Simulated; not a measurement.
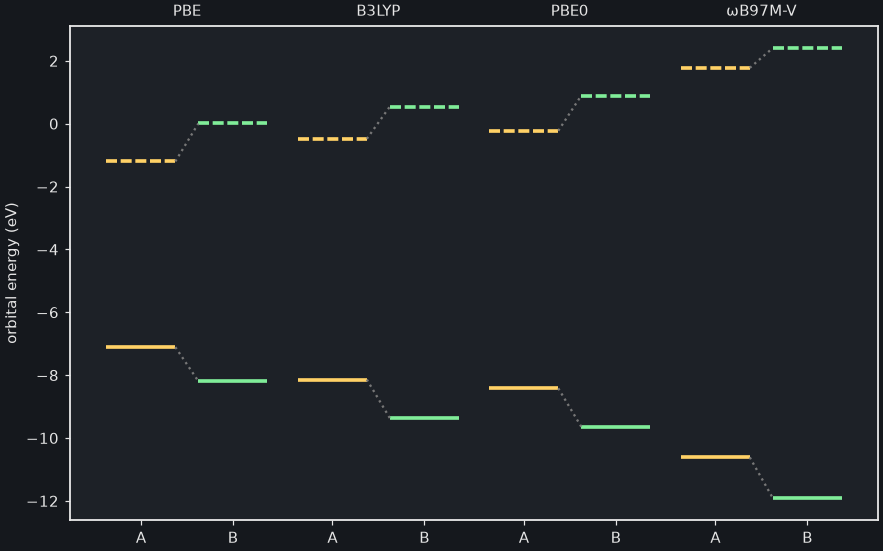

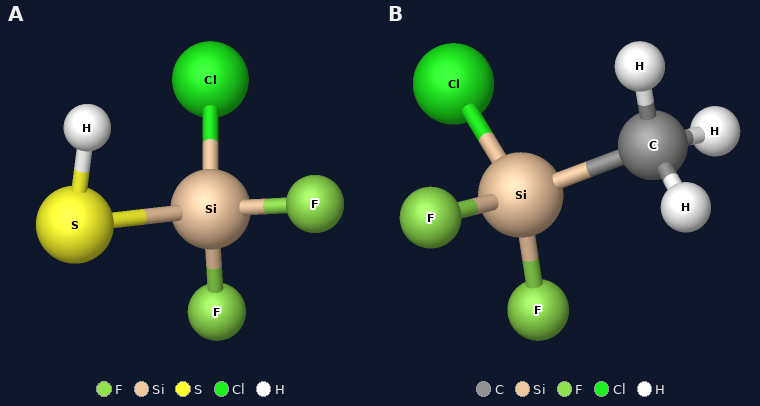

One change: A, SiHSClF₂ (SMILES F[Si](F)(S)Cl), becomes B, CH₃ClF₂Si (SMILES C[Si](F)(F)Cl). SH on Si is replaced by CH₃. HOMO (solid) and LUMO (dashed) computed in def2-TZVPP at PBE0-D4/def2-TZVP geometries, both minima by their frequencies, gas phase. Empty levels above zero depend strongly on the basis.

### What does the change do to HOMO and LUMO?

PBE: the HOMO falls by 1.08 eV, the LUMO rises by 1.21 eV, and the separation goes from 5.91 to 8.20 eV. B3LYP: the HOMO falls by 1.23 eV, the LUMO rises by 1.02 eV, and the separation goes from 7.66 to 9.91 eV. PBE0: the HOMO falls by 1.22 eV, the LUMO rises by 1.12 eV, and the separation goes from 8.19 to 10.54 eV. ωB97M-V: the HOMO falls by 1.29 eV, the LUMO rises by 0.63 eV, and the separation goes from 12.39 to 14.31 eV.

### Do the functionals agree on the effect?

They agree on the direction for both levels; the HOMO shift lies between −1.29 and −1.08 eV and the LUMO shift between 0.63 and 1.21 eV, while the separations themselves differ by up to 6.5 eV between functionals.
